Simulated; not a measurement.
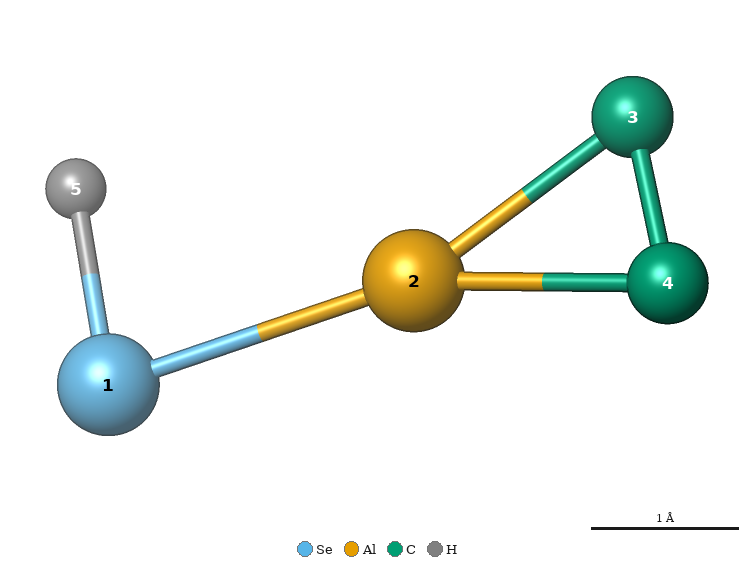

Orthographic view. Depth is shown by fading: the farther an atom, the more it takes the colour of the background. The computed structure is the end point of a PBE0-D4/def2-TZVP optimisation. No frequency run is at hand to confirm it as a minimum.

Give the geometry as a Z-matrix, atoms in numerical order, with these reference atoms: 2 to 1; 3 to 2, 1; 4 to 3, 2, 1; 5 to 1, 2, 4.

```
Se 
Al   1   2.286
C    2   1.880   1   160.3
C    3   1.267   2    70.2   1   180.0
H    1   1.474   2    87.5   4  -179.9
```

Timing: the PBE0-D4/def2-TZVP relaxation behind this (5 atoms in its input) took 60 s of wall time on 2 threads of Intel Xeon Platinum 8559C. The host was shared, and the program was a development build.
